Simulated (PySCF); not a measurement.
## Electronic structure of HCl···CH4O···CH4O in real space

Input file:

```
{"job": {"kind": "inter", "xc": "wB97M-D3(BJ)", "basis": "def2-SVPD", "pairs": true}, "charge": 0, "multiplicity": 1, "parts": [{"atoms": "0-1", "charge": 0, "multiplicity": 1}, {"atoms": "2-7", "charge": 0, "multiplicity": 1}, {"atoms": "8-13", "charge": 0, "multiplicity": 1}]}
Cl     0.376331     0.126096     0.149531
H      0.045342    -1.202130     0.425643
C      0.561420    -2.312115    -3.215102
O     -0.334181    -1.973843    -2.177874
H      0.420583    -3.376615    -3.439102
H      0.351835    -1.733697    -4.128086
H      1.610622    -2.148147    -2.919812
H     -0.173583    -1.063233    -1.885281
C      0.831579    -3.415916     0.817588
O     -0.261354    -2.622406     0.395068
H      0.937647    -3.286469     1.900851
H      0.641612    -4.477143     0.602954
H      1.768999    -3.104421     0.329426
H     -0.353430    -2.661158    -0.585942
```

Run with:

```sh
OMP_NUM_THREADS=1 python cluster_run.py task.json out
```

Geometry: PBE0-D3(BJ)/def2-SVPD.

Theory: wB97M-D3(BJ)/def2-SVPD, SCF density, gas phase (PySCF 2.14.0).

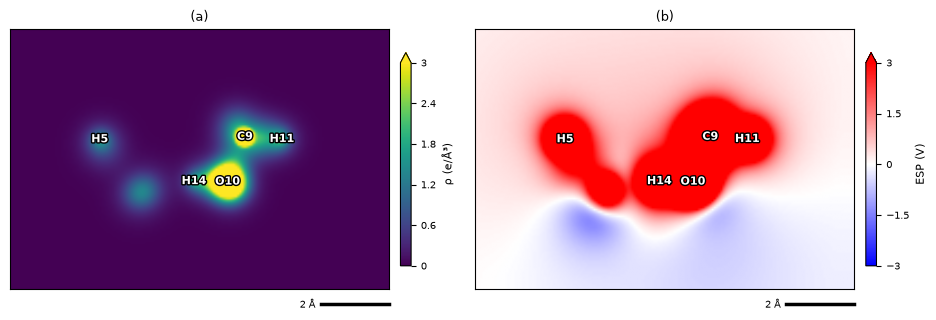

Figure 1. (a) total electron density; (b) molecular electrostatic potential on the plane of atoms C9, O10 and H14.

Interpret the plot.

Answer. The plane passes through H, C and O nuclei. C–O (1.42 Å): ρ at the midpoint is about 2 e/Å³, with its minimum of 1.7 e/Å³ about 0.5 Å from C. O–H (0.99 Å): the density is about 3.7 e/Å³ at the midpoint. C–H (1.10 Å): ρ at the midpoint is about 2 e/Å³. Outside the dense part of the complex the potential is most negative (−1.4 V) near O4, which lies off the plane.

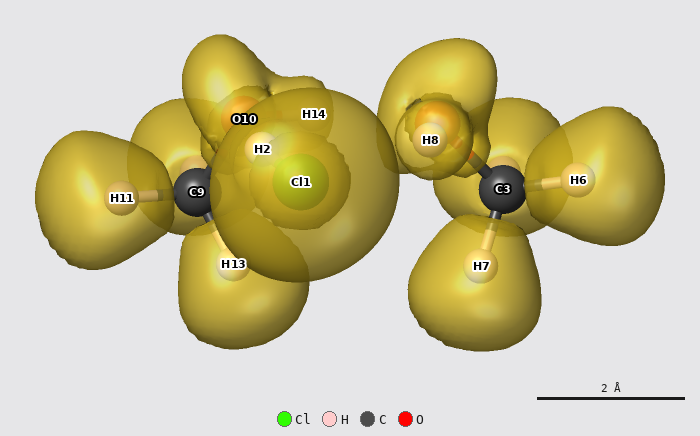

Figure 2. Isosurface of the ELF at 0.75 (yellow), seen from one side. Core shells and regions of very low density are left out.

Describe the localisation domains.

Answer. The ELF exceeds this value in six regions around hydrogen nuclei, one joined region spread over several atoms (Cl, H), in which their bonds and any lone pairs are merged and two joined regions spread over several atoms (H, O), in which their bonds and any lone pairs are merged. Profiles from the grid: O10···H2 (1.45 Å): the ELF climbs to about 0.95 towards the hydrogen, whose own shell it is. C–O (1.41 Å): the ELF peaks at about 0.90 between the atoms: a shared but strongly polarised pair.

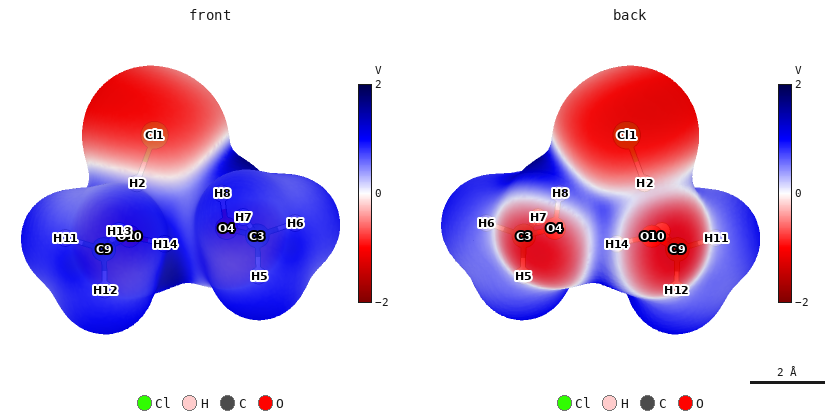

Figure 3. The molecular electrostatic potential painted on the density surface at 0.002 e/bohr³, seen from the front and from behind; red is negative and blue positive.

Which sites attract a positive test charge, and which a negative one?

Answer. A positive charge is drawn to the negative regions and a negative charge to the positive ones. The most negative region (about −1.2 V, or −28 kcal/mol for a unit charge) lies over Cl1, the most positive (about +1.6 V, or +37 kcal/mol for a unit charge) over H8, C9 and H14.

How polar is the complex by this calculation?

Answer. Its dipole moment is 3.92 D.

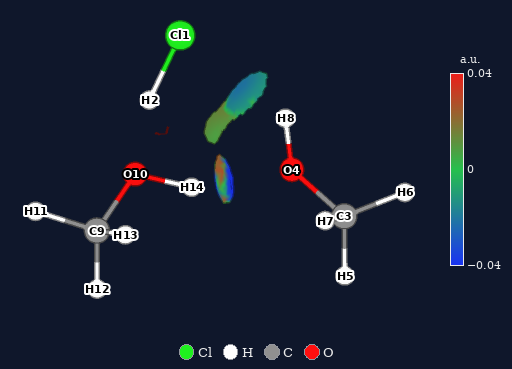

Figure 4. Non-covalent interaction (NCI) plot: the surface where the reduced density gradient is 0.6, for densities under 0.05 a.u., coloured by sign(λ₂)ρ; seen across its widest extent.

Which non-covalent interactions does the plot reveal?

Answer. H14···O4 (1.7 Å): a hydrogen bond (blue, attractive); H8···Cl1 (2.4 Å): a hydrogen bond (blue, attractive).

Cost: the PySCF run behind this (14 atoms in its input) took 2 min (wall time) on one thread of Arm Neoverse V1, with a peak memory of 0.79 GiB. The host was shared with other jobs.
